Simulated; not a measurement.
## 2H-MoSSe bilayer (2H stacking) in a perpendicular field

What dipole does a perpendicular field induce in the 2H-MoSSe bilayer (2H stacking), and does the gap follow? A positive field points along +c.

Method: plane-wave DFT, PBE-D3(BJ), built-in PAW (set soft_1); PAW set soft_1, in the first sound run; inputs show where later runs differ.

### 1. Set-up

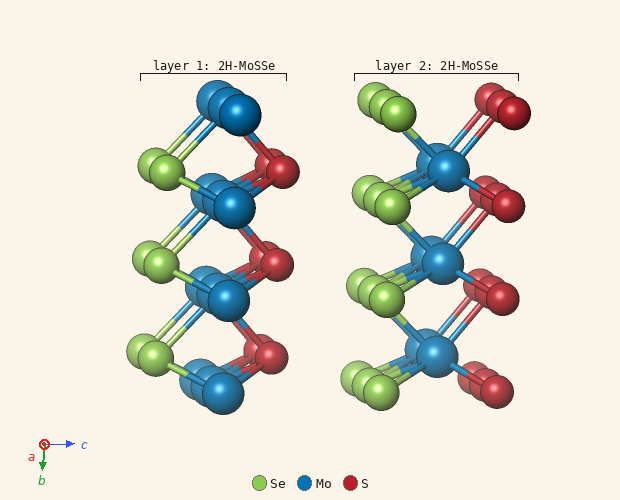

Start, viewed from the side, with the c axis across the page; selenium green, molybdenum blue, sulfur red. 2×3×1 cells are drawn. Bonds to atoms that aren't drawn are left out. Some periodic images of atoms are drawn too.

The cell holds 6 atoms: 2 Se, 2 Mo and 2 S. Cell: a = 3.250 Å, b = 3.250 Å, c = 50.636 Å, α = 90.0°, β = 90.0°, γ = 120.0°. Regions: layer 1: 2H-MoSSe, 3 atoms (1 Se, 1 Mo and 1 S); layer 2: 2H-MoSSe, 3 atoms (1 Se, 1 Mo and 1 S). Vacuum lies along c.

### 2. Relaxing the slab

The starting cell is a guess, so the in-plane lattice and the atoms are relaxed first, with the slab cut off from its images along the normal.

Input file input.yaml:

```yaml
crystal:
  lattice:
    - [3.25, 0.0, 0.0]
    - [-1.625, 2.8145825623, 0.0]
    - [0.0, 0.0, 50.6361427554]
  atoms:
    - { symbol: Se, position: [0.3333333333, 0.6666666667, 0.4028742888] }
    - { symbol: Mo, position: [0.0, 0.0, 0.4385884125] }
    - { symbol: S, position: [0.3333333333, 0.6666666667, 0.469883172] }
    - { symbol: Se, position: [0.0, 0.0, 0.530116828] }
    - { symbol: Mo, position: [0.3333333333, 0.6666666667, 0.5658309517] }
    - { symbol: S, position: [0.0, 0.0, 0.5971257112] }
  periodic: [true, true, false]
kpoints:
  mp_grid: { grid: [12, 12, 1] }
hamiltonian:
  xc: pbe
  dispersion: d3bj
  pseudopotentials: { kind: paw, paw: { folder: soft_1 } }
scf:
  occupations: { method: fermi_dirac, width: 0.05 }
  convergence: { dr2_threshold: 1.0e-09 }
relax:
  f_tol: 0.004
  max_steps: 90
  cell: {}
output:
  write_potential: true
  write_density: true
  volumetric_format: npy
```

Command:

```bash
$ dft run input.yaml --threads 4 --pin off --max-ram 6144MiB --backend cpu --events-out ev --progress --plain --runs-dir out
```

Numbers of over 12 decimals in the logs are rounded to 6 here.

Log:

```text
Warning: relax.cell: scf.convergence.dr2_threshold = 1e-9 eV is looser than the 1.5248839739e-10 eV advised for a relaxation that steers and ends on the stress (1e-10 eV for each atom of the cell: 6, times the square of relax.cell.stress_2d_tol = 0.05 N/m over 19.8 Å (the atoms' height at the walk's start and 5 Å past either face), 2.521e-2 GPa, over a crystal's default 0.05). What an SCF threshold leaves in a stress goes as its square root, and in the free energy as the threshold itself, and one threshold admits the most on a small cell: [figures from the program's tests cut] Set scf.convergence.dr2_threshold to 1.5248839739e-10 eV or tighter. [rest of the remark cut]
Engine: dft, aarch64-unknown-linux-gnu
Pseudopotentials: kind: paw
Pseudopotential: Se, paw, valence charge 16, recommended cutoff 420 eV (normal), soft_1/Se.paw
Pseudopotential: Mo, paw, valence charge 14, recommended cutoff 420 eV (normal), soft_1/Mo.paw
Pseudopotential: S, paw, valence charge 6, recommended cutoff 420 eV (normal), soft_1/S.paw
Functional definition: PBE
  parameter kappa = 0.804
  parameter beta = 0.066725
  exchange = pbe_x(kappa = kappa, mu = beta*pi^2/3)
  correlation = pbe_c(beta = beta)
Crystal: 6 atoms, lattice volume = 463.189 Å³
Basis set: ecut = 420 eV, 9229 PW (Γ), exchange–correlation on 48×48×720 points (8 copies of the dense FFT grid, shifted against one another)
Bands: 44, of which v1, the nominal top of the filled ones, is band 36 counted from 1 (35 counted from 0)
Symmetry: 6 space group operations
Space group: P3m1 (ITA 156), of the structure as read, at distance tolerance 7.7e-5 Å
k-points: 19 of 144 (time reversal used)
Non-local potential: Se, projectors of the file, l = 0: 2, l = 1: 2, l = 2: 3, l = 3: 1
Non-local potential: Mo, projectors of the file, l = 0: 3, l = 1: 2, l = 2: 2, l = 3: 1
Non-local potential: S, projectors of the file, l = 0: 2, l = 1: 2, l = 2: 1
PAW form: soft (Blöchl's): semilocal exchange-correlation on the pseudo side does not see the compensation charge
PAW one-centre angular grid: Se, 590 points (default); XC on 64 Gauss nodes
PAW one-centre angular grid: Mo, 590 points (default); XC on 64 Gauss nodes
PAW one-centre angular grid: S, 110 points (default); XC on 64 Gauss nodes
Initial density: superposition of atomic densities (neutral atoms: chi_scale 0, normalization atom)
Initial wavefunctions: pseudopotential atomic-orbital guess
Functional: x = pbe(κ = 0.804, μ = 0.219515), c = pbe(β = 0.066725)
SCF iter   1: F=—  HF=-22663.787751 eV  |F-HF|=—  |Δ(HF+E_count)|=         —  Δρ=4.08e-2  dr2=1.31e1  ethr=3.10e-3  ⟨swp⟩=18.3  Hψ=5874  notcnv=0
preconditioner: auto → Resta (q_TF=auto, 2.001 Å⁻¹)  ε∞=2.5  [insulator: Δε(μ)=1.144 eV  Ē_g=8.338 eV  σ=0.050 eV  W_gap=1.00  n_scr=32 (ndim 8)  ℏωp=10.4 eV  f_vac=0.730  D(μ)=0.00/eV (n_scr^D=0)  ε∞_Penn≈2.5  vacuum switching on, ρ_ref=5.0e-3 e/Å³]
SCF iter   2: F=—  HF=-22663.161087 eV  |F-HF|=—  |Δ(HF+E_count)|=   6.27e-1  Δρ=3.50e-2  dr2=2.07e1  ethr=3.10e-3  ⟨swp⟩=4.9  Hψ=2483  notcnv=0  defer=29
preconditioner: auto → LDOS  [metal: Δε(μ)=0.029 eV  Ē_g=7.207 eV  σ=0.050 eV  W_gap=0.14  n_scr=32 (ndim 8)  ℏωp=10.4 eV  f_vac=0.731  D(μ)=2.49/eV (n_scr^D=14)  β→1.0]
SCF iter   3: F=—  HF=-22661.232596 eV  |F-HF|=—  |Δ(HF+E_count)|=    1.93e0  Δρ=9.76e-3  dr2=1.47e0  ethr=3.10e-3  ⟨swp⟩=4.9  Hψ=2014  notcnv=0  defer=27
SCF iter   4: F=—  HF=-22661.322154 eV  |F-HF|=—  |Δ(HF+E_count)|=   8.96e-2  Δρ=7.41e-3  dr2=3.17e0  ethr=2.05e-3  ⟨swp⟩=4.3  Hψ=1732  notcnv=0  defer=25
SCF iter   5: F=—  HF=-22661.073841 eV  |F-HF|=—  |Δ(HF+E_count)|=   2.48e-1  Δρ=2.52e-3  dr2=3.84e-2  ethr=2.05e-3  ⟨swp⟩=4.1  Hψ=1490  notcnv=0  defer=28
SCF iter   6: F=—  HF=-22661.078882 eV  |F-HF|=—  |Δ(HF+E_count)|=   5.04e-3  Δρ=1.35e-3  dr2=3.82e-2  ethr=5.33e-5  ⟨swp⟩=3.5  Hψ=1772  notcnv=0  defer=29
SCF iter   7: F=—  HF=-22661.076197 eV  |F-HF|=—  |Δ(HF+E_count)|=   2.68e-3  Δρ=4.78e-4  dr2=3.15e-3  ethr=5.31e-5  ⟨swp⟩=2.3  Hψ=1123  notcnv=0  defer=29
SCF iter   8: F=—  HF=-22661.076185 eV  |F-HF|=—  |Δ(HF+E_count)|=   1.22e-5  Δρ=2.41e-4  dr2=2.83e-4  ethr=4.38e-6  ⟨swp⟩=3.3  Hψ=1484  notcnv=0  defer=29
SCF iter   9: F=—  HF=-22661.076278 eV  |F-HF|=—  |Δ(HF+E_count)|=   9.32e-5  Δρ=1.29e-4  dr2=8.33e-5  ethr=3.93e-7  ⟨swp⟩=3.3  Hψ=1571  notcnv=0  defer=29
SCF iter  10: F=—  HF=-22661.076336 eV  |F-HF|=—  |Δ(HF+E_count)|=   5.73e-5  Δρ=5.04e-5  dr2=8.18e-6  ethr=1.16e-7  ⟨swp⟩=3.1  Hψ=1256  notcnv=0  defer=29
SCF iter  11: F=—  HF=-22661.076339 eV  |F-HF|=—  |Δ(HF+E_count)|=   3.19e-6  Δρ=1.51e-5  dr2=1.57e-6  ethr=1.14e-8  ⟨swp⟩=3.9  Hψ=1928  notcnv=0  defer=29
SCF iter  12: F=—  HF=-22661.076216 eV  |F-HF|=—  |Δ(HF+E_count)|=   1.23e-4  Δρ=3.44e-6  dr2=2.94e-7  ethr=2.19e-9  ⟨swp⟩=2.2  Hψ=1186  notcnv=0  defer=29
SCF iter  13: F=—  HF=-22661.076216 eV  |F-HF|=—  |Δ(HF+E_count)|=   6.12e-9  Δρ=1.80e-6  dr2=9.22e-8  ethr=4.08e-10  ⟨swp⟩=2.3  Hψ=1222  notcnv=0  defer=29
SCF iter  14: F=—  HF=-22661.076216 eV  |F-HF|=—  |Δ(HF+E_count)|=   1.12e-8  Δρ=5.90e-7  dr2=7.32e-9  ethr=1.28e-10  ⟨swp⟩=2.7  Hψ=1154  notcnv=0  defer=29
SCF iter  15: F=—  HF=-22661.076216 eV  |F-HF|=—  |Δ(HF+E_count)|=   1.25e-8  Δρ=3.47e-7  dr2=4.99e-9  ethr=1.02e-11  ⟨swp⟩=3.2  Hψ=1410  notcnv=0  defer=29
SCF iter  16: F=—  HF=-22661.076216 eV  |F-HF|=—  |Δ(HF+E_count)|=  2.66e-10  Δρ=2.60e-7  dr2=1.74e-9  ethr=6.93e-12  ⟨swp⟩=2.7  Hψ=1069  notcnv=0  defer=29
SCF iter  17: F=-22661.076216 eV  HF=-22661.076216 eV  |F-HF|=1.20e-9  |Δ(HF+E_count)|=  6.55e-11  Δρ=1.05e-7  dr2=7.68e-11  ethr=1.39e-12  ⟨swp⟩=11.4  Hψ=5756  notcnv=0
SCF 1 converged in 17 iterations: F = -22661.076216 eV  dr2 = 7.68e-11
  greatest PAW one-centre occupation: 1.000 electrons in one spin orbital (limit 2), on the Se atom at site 3 (counted from 0), in its partial waves of l = 2
relax step   1: F+E_penalty+E_count = -22661.07621576 eV  Δ(F+E_penalty+E_count) = +0.000e0 eV  max|allowed force component| = 1.549e0 eV/Å  Δτ_max = 0.0000 Å  P = -8.350 N/m  Ω = 463.189 Å³  fix = [c, alpha, beta]  reactions: c -0.000 N/m  (17 SCF iters, accepted)
Crystal: 6 atoms, lattice volume = 457.096 Å³
Basis set: ecut = 420 eV, 9073 PW (Γ), exchange–correlation on 48×48×720 points (8 copies of the dense FFT grid, shifted against one another)
Initial density: handed on by an earlier stage of this run
Initial wavefunctions: those handed on with the density
iter 1 solved again at ethr=4.11e-4 eV; its pass at ethr=3.10e-3 eV (dr2=2.96e-1 eV) is discarded
[...]
SCF iter  10: F=—  HF=-22661.339798 eV  |F-HF|=—  |Δ(HF+E_count)|=   1.28e-8  Δρ=5.50e-6  dr2=2.94e-7  ethr=3.00e-9  ⟨swp⟩=2.6  Hψ=1140  notcnv=0  defer=24
SCF iter  11: F=—  HF=-22661.339798 eV  |F-HF|=—  |Δ(HF+E_count)|=   1.32e-7  Δρ=2.35e-6  dr2=2.61e-8  ethr=4.09e-10  ⟨swp⟩=3.2  Hψ=1417  notcnv=0  defer=24
SCF iter  12: F=—  HF=-22661.339798 eV  |F-HF|=—  |Δ(HF+E_count)|=   5.04e-8  Δρ=5.37e-7  dr2=8.68e-9  ethr=3.63e-11  ⟨swp⟩=3.2  Hψ=1442  notcnv=0  defer=24
SCF iter  13: F=—  HF=-22661.339798 eV  |F-HF|=—  |Δ(HF+E_count)|=   4.46e-9  Δρ=6.55e-7  dr2=1.44e-8  ethr=1.20e-11  ⟨swp⟩=3.3  Hψ=1396  notcnv=0  defer=24
SCF iter  14: F=—  HF=-22661.339798 eV  |F-HF|=—  |Δ(HF+E_count)|=  9.09e-11  Δρ=2.37e-7  dr2=1.64e-9  ethr=1.20e-11  ⟨swp⟩=2.2  Hψ=1001  notcnv=0  defer=24
SCF iter  15: F=-22661.339798 eV  HF=-22661.339798 eV  |F-HF|=2.40e-10  |Δ(HF+E_count)|=  8.73e-10  Δρ=7.83e-8  dr2=1.00e-10  ethr=1.39e-12  ⟨swp⟩=12.2  Hψ=6075  notcnv=0
SCF 3 converged in 15 iterations: F = -22661.339798 eV  dr2 = 1.00e-10
relax step   3: F+E_penalty+E_count = -22661.33979842 eV  Δ(F+E_penalty+E_count) = -2.636e-1 eV  max|allowed force component| = 3.190e-1 eV/Å  Δτ_max = 0.0943 Å  P = -1.488 N/m  Ω = 453.969 Å³  energy of the carried Pulay correction = +3.278e-4 eV  fix = [c, alpha, beta]  reactions: c -0.000 N/m  (15 SCF iters, accepted)
[...]
relax step   4: F+E_penalty+E_count = -22661.35538058 eV  Δ(F+E_penalty+E_count) = -1.558e-2 eV  max|allowed force component| = 4.478e-2 eV/Å  Δτ_max = 0.0965 Å  P = +0.171 N/m  Ω = 452.877 Å³  energy of the carried Pulay correction = +3.670e-4 eV  fix = [c, alpha, beta]  reactions: c +0.000 N/m  (13 SCF iters, accepted)
[...]
relax step   5: F+E_penalty+E_count = -22661.35557762 eV  Δ(F+E_penalty+E_count) = -1.970e-4 eV  max|allowed force component| = 1.043e-2 eV/Å  Δτ_max = 0.0086 Å  P = +0.058 N/m  Ω = 452.970 Å³  energy of the carried Pulay correction = +3.637e-4 eV  fix = [c, alpha, beta]  reactions: c +0.000 N/m  (11 SCF iters, accepted)
[...]
relax step   6: F+E_penalty+E_count = -22661.35558265 eV  Δ(F+E_penalty+E_count) = -5.026e-6 eV  max|allowed force component| = 2.115e-3 eV/Å  Δτ_max = 0.0014 Å  P = +0.017 N/m  Ω = 453.033 Å³  energy of the carried Pulay correction = +3.614e-4 eV  fix = [c, alpha, beta]  reactions: c +0.000 N/m  (8 SCF iters, accepted)
Initial wavefunctions: pseudopotential atomic-orbital guess (no wavefunctions were taken with the density)
iter 1 solved again at ethr=3.70e-7 eV; its pass at ethr=3.10e-3 eV (dr2=2.67e-4 eV) is discarded
SCF iter   1: F=—  HF=-22661.355337 eV  |F-HF|=—  |Δ(HF+E_count)|=         —  Δρ=1.54e-5  dr2=2.22e-7  ethr=3.70e-7  ⟨swp⟩=6.3  Hψ=9596  notcnv=0
eigensolver tolerance schedule: the retry pair's looser diagonalisation over-reported the residual by 1198.00 of it (diagonalisation noise at 0.17 of the residual, at the tolerance the schedule requests for it); recorded, not acted on — ethr = c·dr2/N_el stays at c = 1.0e-1
preconditioner: auto → Resta (q_TF=auto, 2.008 Å⁻¹)  ε∞=2.7  [insulator: Δε(μ)=0.871 eV  Ē_g=7.963 eV  σ=0.050 eV  W_gap=1.00  n_scr=32 (ndim 8)  ℏωp=10.5 eV  f_vac=0.741  D(μ)=0.00/eV (n_scr^D=0)  ε∞_Penn≈2.7  vacuum switching on, ρ_ref=4.6e-3 e/Å³]
SCF iter   2: F=—  HF=-22661.355178 eV  |F-HF|=—  |Δ(HF+E_count)|=   1.58e-4  Δρ=7.57e-6  dr2=7.12e-8  ethr=3.09e-10  ⟨swp⟩=5.1  Hψ=2744  notcnv=0
SCF iter   3: F=—  HF=-22661.355178 eV  |F-HF|=—  |Δ(HF+E_count)|=   4.25e-8  Δρ=3.41e-6  dr2=3.98e-8  ethr=9.88e-11  ⟨swp⟩=3.1  Hψ=1376  notcnv=0
SCF iter   4: F=—  HF=-22661.355178 eV  |F-HF|=—  |Δ(HF+E_count)|=   1.00e-8  Δρ=1.78e-6  dr2=3.97e-8  ethr=5.53e-11  ⟨swp⟩=3.2  Hψ=1409  notcnv=0
SCF iter   5: F=—  HF=-22661.355178 eV  |F-HF|=—  |Δ(HF+E_count)|=   4.11e-9  Δρ=7.22e-7  dr2=4.41e-9  ethr=5.51e-11  ⟨swp⟩=1.8  Hψ=976  notcnv=0
SCF iter   6: F=-22661.355178 eV  HF=-22661.355178 eV  |F-HF|=4.40e-10  |Δ(HF+E_count)|=  2.00e-10  Δρ=2.09e-7  dr2=2.19e-10  ethr=1.39e-12  ⟨swp⟩=14.5  Hψ=7657  notcnv=0
SCF 7 converged in 6 iterations: F = -22661.355178 eV  dr2 = 2.19e-10
relax step   7: F+E_penalty+E_count = -22661.35517833 eV  Δ(F+E_penalty+E_count) = +4.043e-4 eV  max|allowed force component| = 1.970e-3 eV/Å  Δτ_max = 0.0000 Å  P = +0.021 N/m  Ω = 453.033 Å³  fix = [c, alpha, beta]  reactions: c +0.000 N/m  stress off target by 2.15e-2 N/m on what of the cell is left free  SCF on the basis re-selected at this cell (its energy is not comparable with the rows above)  (6 SCF iters)
basis re-selected at this cell: Δ(F+E_penalty+E_count) = +4.043e-4 eV, ΔP = +0.004 N/m vs the last step (what re-selecting the basis moved, of the pressure what is left beyond the Pulay correction that the steps carried, after the strain that the cell walked since its last selection, with what the two solves' SCF thresholds leave and, on support functions, any second-order correction that the steps lacked; it is no m [...]
SCF converged after 6 iterations
Free energy (F): -22661.355178 eV
Harris-Foulkes:  -22661.355178 eV  (|F-HF|=4.40e-10)
Internal energy: -22661.355169 eV  (E = F + TS)
E sigma→0 (E₀):  -22661.355173 eV
Entropy (-TS):   -0.000010 eV (-0.002 meV/atom)
Fermi energy:    -4.750184 eV
--- Per-component energies (eV) ---
  E_band       = -2194.187399
  E_kinetic    = 1279.730052
  E_local      = -469016.501459  (includes V_loc(G=0)·N_el)
  E_nonlocal   = -343.192757
  E_hartree    = 233693.807376
  E_xc         = -702.107428
  E_vxc        = -787.892166  (∫ρ·V_xc dr)
  E_paw        = -11900.364689  (= ΣΔE_a)
  E_vpaw       = -713.945296  (= ΣTr[D̂ρ^β])
  E_aug_tail   = -0.000639  (compensation charges beyond the density's cutoff)
  E_ewald      = 224329.636334
  E_disp       = -2.361958  (pairwise vdW)
  E_smearing   = -0.000010  (= −TS)
  E_closure    = 0.000000  (closes the sum)
  Σ components = -22661.355178   (vs F -22661.355178, Δ=0.00e0)
--- Forces (eV/Å), atoms counted from 1 ---
  atom   1  Se     0.00000000    -0.00000000     0.00197085
  atom   2  Mo     0.00000000     0.00000000    -0.00136721
  atom   3  S      0.00000000    -0.00000000    -0.00091790
  atom   4  Se     0.00000000     0.00000000     0.00174307
  atom   5  Mo     0.00000000    -0.00000000    -0.00043404
  atom   6  S      0.00000000     0.00000000    -0.00099110
  max |Σ_I F_I| component: 3.66e-6 eV/Å
--- 2D stress c σ (N/m, compression-positive) ---
        0.021473      -0.000000      -0.000000
       -0.000000       0.021473      -0.000000
       -0.000000      -0.000000       0.000000
  P = ½ c Tr σ = 0.0215 N/m
--- Band table (eV; the first three rows and the last of 19) ---
  k-point 0: bands = [... 32 lower, -6.4411, -6.4411, -5.7634, -5.1398, -3.0788, -3.0788, -2.7209, -2.7209, ... 4 higher]
  k-point 1: bands = [... 32 lower, -6.5804, -6.4631, -5.7315, -5.2629, -3.2321, -3.0845, -3.0097, -2.7700, ... 4 higher]
  k-point 2: bands = [... 32 lower, -6.8144, -6.5520, -5.9867, -5.5856, -3.7702, -3.3209, -3.2510, -2.8890, ... 4 higher]
  k-point 18: bands = [... 32 lower, -7.9268, -7.4352, -5.9526, -5.3108, -4.2618, -3.6182, -3.2697, -2.5698, ... 4 higher]
  the weakly bound empty levels are not read free of the cell's end (no_gap_told)
--- Relaxed structure (6 steps of the walk, 5 accepted, 1 SCFs on fresh bases) ---
  F+E_penalty+E_count = -22661.35517833 eV   max|allowed force component| = 1.970e-3 eV/Å   (the final SCF, on the basis selected at the relaxed cell)
  cell:  # Å, volume = 453.0330 Å³
    - [3.214173, -2.6516949732261164e-18, 0]
    - [-1.607087, 2.783556, 0]
    - [0, 0, 50.6361427554]
  atoms:
    - { symbol: Se, position: [0.333333, 0.666667, 0.406773] }
    - { symbol: Mo, position: [-2.242344581292945e-18, -2.7755575615628914e-17, 0.440533] }
    - { symbol: S, position: [0.333333, 0.666667, 0.470805] }
    - { symbol: Se, position: [7.05409051461276e-19, -2.7755575615628914e-17, 0.529505] }
    - { symbol: Mo, position: [0.333333, 0.666667, 0.563254] }
    - { symbol: S, position: [4.124139138306325e-18, -2.7755575615628914e-17, 0.593549] }
```

Elapsed: 88 s, on 4 threads of Arm Neoverse V2, shared host; peak memory 0.95 GiB; 5.5 min of CPU time.

Relaxation path:

| step | energy less that of the first step (eV) | largest force component (eV/Å) | volume (Å³) |
| --- | --- | --- | --- |
| 1 | 0.0000 | 1.5490 | 463.19 |
| 2 | 0.0169 | 2.2714 | 457.10 |
| 3 | -0.2636 | 0.3190 | 453.97 |
| 4 | -0.2792 | 0.0448 | 452.88 |
| 5 | -0.2794 | 0.0104 | 452.97 |
| 6 | -0.2794 | 0.0021 | 453.03 |
| 7* | -0.2790 | 0.0020 | 453.03 |

Relaxation steps marked * repeat the geometry before them on a plane-wave basis chosen anew for their cell, so energy and pressure can jump there. Relaxation step 2 was tried and not accepted.

The run keeps the 6 symmetry operations that it works with, so distortions that break them were not tested.

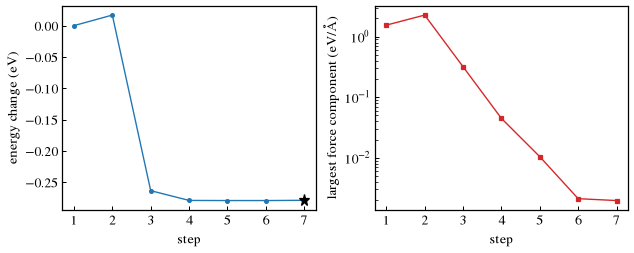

Energy and largest force along the relaxation. Stars mark steps on a basis chosen anew.

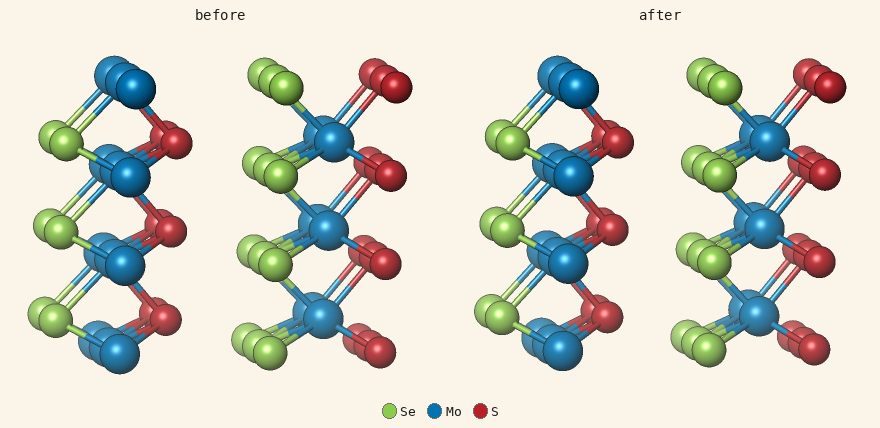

Before and after, at one scale. Bonds to atoms that aren't drawn are left out.

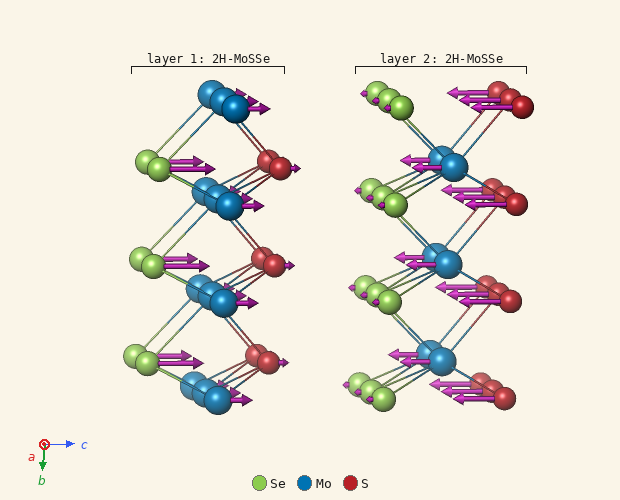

Displacements in the relaxation, exaggerated, measured against the changing cell; the longest in the cell stands for 0.20 Å. Bonds to atoms that aren't drawn are left out. 2×3×1 cells are drawn. Some periodic images of atoms are drawn too.

```csv
cell as run,before,after,change
a (Å),3.250,3.214,-1.1 %
b (Å),3.250,3.214,-1.1 %
```

The atoms that moved most (Å, along periodic axes as changes of fractional coordinates times the final cell, across vacuum about the mean position):

```csv
atom,dx,dy,dz,length
Se1,0.000,0.000,0.197,0.197
S6,0.000,0.000,-0.181,0.181
Mo5,0.000,0.000,-0.130,0.130
Mo2,0.000,0.000,0.098,0.098
S3,0.000,0.000,0.047,0.047
Se4,0.000,0.000,-0.031,0.031
```

Final coordinates:

```xyz
6
Lattice="3.2142 0.0000 0.0000 -1.6071 2.7836 0.0000 0.0000 0.0000 50.6361" Properties=species:S:1:pos:R:3
Se    0.0000    1.8557   20.5974
Mo    0.0000    0.0000   22.3069
S     0.0000    1.8557   23.8397
Se    0.0000    0.0000   26.8121
Mo    0.0000    1.8557   28.5210
S     0.0000    0.0000   30.0551
```

The lattice constant a goes from 3.250 to 3.214 Å.

(Continued in part 2 of 4.)

[Logs are printed without paths, hosts, clocks, repeated set-up lines and the standing remarks that a program may print on its own settings, such as how far it seeks lower states.]

[Hosts, paths, dates, database ids (printed as entryN), source tags and the programs' standing remarks are cut or masked in the printed files.]

[Maps of the electrostatic potential energy from the program leave out the sawtooth potential of an applied field or a dipole correction, so their vacuum need not be flat; planar profiles and work functions include it.]
